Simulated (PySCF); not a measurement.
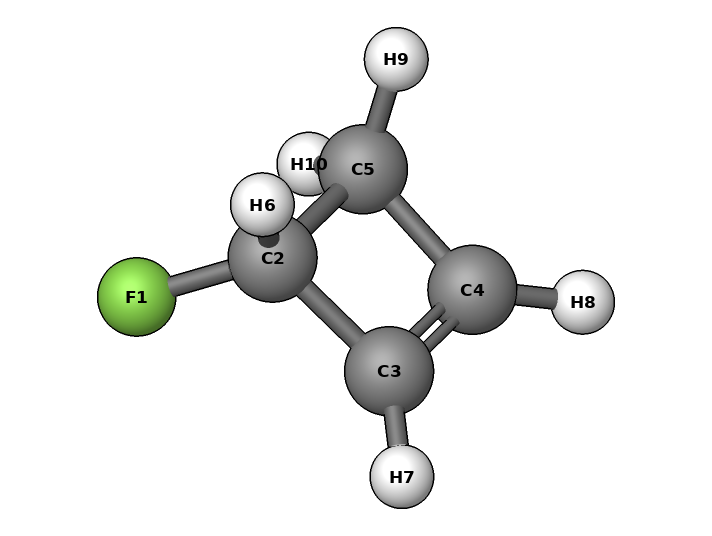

The questions are on isotropic NMR shieldings of the H atoms. The geometry was computed by an optimisation with PBE0-D3(BJ)/def2-SVP. No frequency run is at hand to confirm it as a minimum. Level of theory: GIAO PBE0/cc-pVDZ NMR shielding, non-relativistic, gas phase (PySCF 2.14.0).

**Which H atom is the most shielded (lowest chemical shift)?**

H10 (28.70 ppm).

**Which H atom is the least shielded (highest chemical shift)?**

H8 (24.89 ppm).

**How wide is the range of H shifts?**

3.81 ppm.

List the isotropic NMR shieldings of the H atoms.

```csv
atom,σ (ppm)
H6,26.18
H7,24.97
H8,24.89
H9,28.57
H10,28.70
```

Run time: the PBE0/cc-pVDZ NMR shielding run behind this (10 atoms in its input) took 5.5 s (wall time) on one thread (processor not recorded).
